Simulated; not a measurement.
| atom | x (Å) | y (Å) | z (Å) |
| --- | --- | --- | --- |
| Ga | -0.2716 | -0.4604 | -0.0027 |
| C | 1.6800 | -0.7124 | -0.0007 |
| H | 2.1098 | -0.3508 | 0.9477 |
| H | 2.1533 | -0.1450 | -0.8178 |
| H | 1.9218 | -1.7790 | -0.1145 |
| C | -1.4359 | 1.1259 | 0.0047 |
| H | -1.3446 | 1.6672 | -0.9513 |
| H | -1.1541 | 1.8229 | 0.8098 |
| H | -2.4842 | 0.8225 | 0.1390 |
| F | -1.1746 | -1.9910 | -0.0143 |

Geometry: B3LYP-D4/def2-SVP.

These are results of RKS PBE0-D4/def2-TZVP, not measurements.

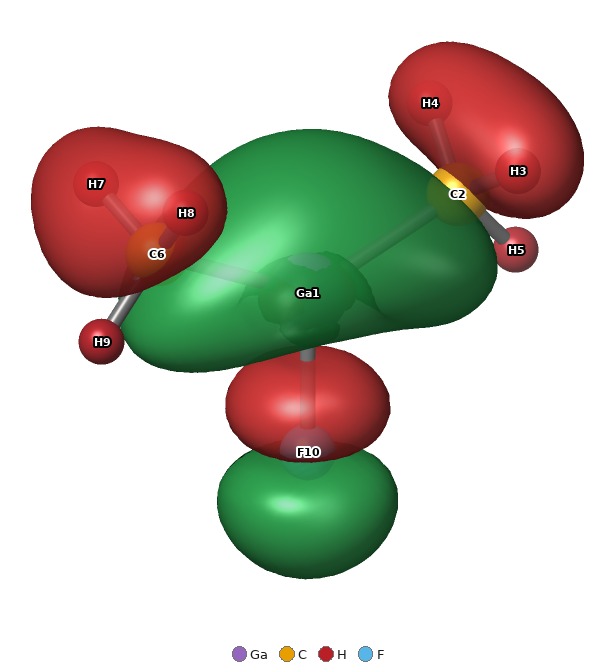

C$_{2}$H$_{6}$FGa (GaMe2F). The HOMO−1 at ±0.08 Å⁻³ᐟ² (green and red are the two phases), seen at a tilt.

What is the character of this orbital?

Answer. Its weight (Hirshfeld) is mainly on F10 (about 35 %), Ga1 (about 25 %), C2 (about 15 %) and C6 (about 15 %). Its energy is −9.63 eV.

Cost: the PBE0-D4/def2-TZVP single point behind this (10 atoms in its input) took 3.1 s of wall time on 4 threads of Arm Neoverse V1. The host was shared with other jobs. The program was a development build.
